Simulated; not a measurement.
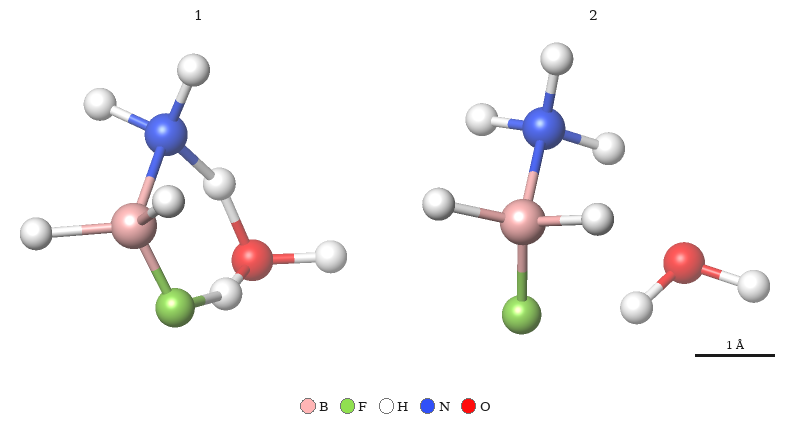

Two geometries of BNH₇OF (started from a transition state, displaced along its imaginary mode), drawn at one scale. One is the start of a relaxation, the other its converged end. Style: ball-and-stick. Shown from a free direction.

The calculation used RKS PBE0-D4/def2-TZVP. Settings: force threshold 0.005 eV/Å; at most 200 steps.

Q: Which of the two is the end point?

A: Structure 2 is the relaxed one. The largest move after the best rigid fit is that of the F atom, 0.68 Å. By element the largest moves are F 0.68 Å, H 0.67 Å, O 0.48 Å, N 0.24 Å, B 0.13 Å. Near-neighbour distances that change, for instance: H–O 1.135 → 1.914 Å, F–H 1.224 → 1.850 Å, H–N 1.218 → 1.029 Å, B–F 1.242 → 1.422 Å. Bonds break: H–O (1.14 → 1.91 Å). Among the angles between lasting bonds that change: H–N–H 124.2° → 109.8°, H–O–H 116.7° → 106.0°, B–N–H 101.1° → 108.0°. Among other motions, groups turn about B–N by about 45°. After 16 accepted moves (18 points after the start) the energy has fallen by 2.532 eV. Largest force component: 9.7 eV/Å at the start, 0.0026 eV/Å at the end. The line search rejected the trial steps at points 5, 15 of the run, counted from 0.

Run time: the PBE0-D4/def2-TZVP run behind this (11 atoms in its input) took 17 s (wall time) on 4 threads of AMD EPYC 9R45. Launch command: `dft run in.yaml --threads 4 --pin off --events-out ev --progress --plain --max-ram 9574MiB`. The host was shared, and the program was a development build.
